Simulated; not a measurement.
# CuPt6: a trial structure relaxed

Aim: relax a trial structure of CuPt6 and see where it ends.

Computed with an electronic-structure code (DFT PBE, scalar-relativistic, plane waves, PAW, unless a step's input says otherwise).

1 further run of the same task is left out (it didn't finish).

### Step 1. The starting structure

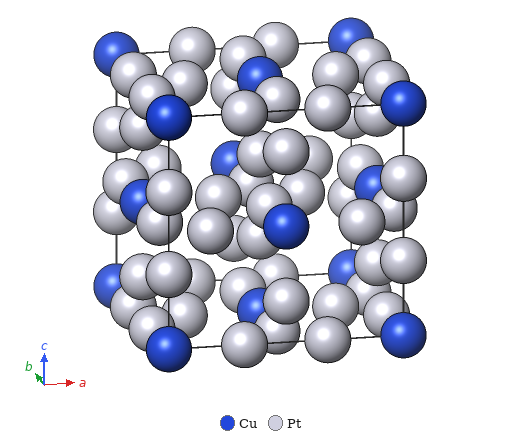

The starting structure, seen slightly off an axis (copper blue, platinum light grey). Atoms on the faces are drawn again on the opposite ones. The cell drawn here is the conventional one.

Coordinates:

```cif
data_structure
_symmetry_space_group_name_H-M 'P 1'
_symmetry_Int_Tables_number 1
_cell_length_a 5.4737
_cell_length_b 5.4737
_cell_length_c 5.4737
_cell_angle_alpha 60.000
_cell_angle_beta 60.000
_cell_angle_gamma 60.000
_cell_volume 115.96
loop_
_atom_site_label
_atom_site_type_symbol
_atom_site_fract_x
_atom_site_fract_y
_atom_site_fract_z
_atom_site_occupancy
Cu1 Cu 0.00000 0.00000 0.00000 1
Pt1 Pt 0.32270 0.67730 0.67730 1
Pt2 Pt 0.67730 0.32270 0.32270 1
Pt3 Pt 0.67730 0.32270 0.67730 1
Pt4 Pt 0.32270 0.67730 0.32270 1
Pt5 Pt 0.67730 0.67730 0.32270 1
Pt6 Pt 0.32270 0.32270 0.67730 1
```

A structure generator made this guess: random cell by space group and Wyckoff sites (Fm-3m, No. 225). Its size is a rough estimate.

### Step 2. Probe: one point on a coarse mesh

File input.yaml:

```yaml
crystal:
  lattice:
    - [0.0, 3.87047044, 3.87047044]
    - [3.87047044, 0.0, 3.87047044]
    - [3.87047044, 3.87047044, 0.0]
  atoms:
    - { symbol: Cu, position: [0.0, 0.0, 0.0] }
    - { symbol: Pt, position: [0.32270012, 0.67729988, 0.67729988] }
    - { symbol: Pt, position: [0.67729988, 0.32270012, 0.32270012] }
    - { symbol: Pt, position: [0.67729988, 0.32270012, 0.67729988] }
    - { symbol: Pt, position: [0.32270012, 0.67729988, 0.32270012] }
    - { symbol: Pt, position: [0.67729988, 0.67729988, 0.32270012] }
    - { symbol: Pt, position: [0.32270012, 0.32270012, 0.67729988] }
basis:
  ecutwfc: 420
kpoints:
  mp_grid: { grid: [4, 4, 4] }
hamiltonian:
  xc: pbe
scf:
  occupations: { method: gaussian, width: 0.1 }
  lower_state_search: "off"
output:
  forces: true
  stress: true
  eigenvalues: true
```

The run is started by

```
> dft run input.yaml --threads 1 --pin off --max-ram 2560MiB --backend cpu --events-out ev --progress --plain --runs-dir out
```

Standard output (excerpt; [...] marks lines left out):

```text
[...]
SCF converged after 9 iterations
Free energy (F): -81686.015713 eV
[...]
E sigma→0 (E₀):  -81686.006598 eV
Entropy (-TS):   -0.018230 eV (-2.604 meV/atom)
Fermi energy:    20.828530 eV
[...]
--- Forces (eV/Å), atoms counted from 1 ---
  atom   1  Cu     0.00000000    -0.00000000     0.00000000
  atom   2  Pt    81.61661064     0.00000000    -0.00000000
  atom   3  Pt   -81.61661064    -0.00000000     0.00000000
  atom   4  Pt     0.00000000    81.61661064     0.00000000
  atom   5  Pt     0.00000000   -81.61661064     0.00000000
  atom   6  Pt    -0.00000000    -0.00000000    81.61661064
  atom   7  Pt    -0.00000000     0.00000000   -81.61661064
[...]
--- Stress (GPa, compression-positive) ---
      310.549004       0.000000       0.000000
       -0.000000     310.549004       0.000000
       -0.000000       0.000000     310.549004
  P = ⅓ Tr σ = 310.5490 GPa (3105.490 kbar)
--- Band table (eV; the first three rows and the last of 8) ---
[...]
```

Wall time 5.4 s (1 thread of Intel Xeon Platinum 8259CL at 2.50GHz (Skylake/Cascade Lake), shared host); peak memory 0.47 GiB.

Read-out: pressure 310.5 GPa, largest force 81.62 eV/Å, gap on this mesh none (metal). A cheap, loose relaxation comes first.

(Part 1 of 3 ends here.)
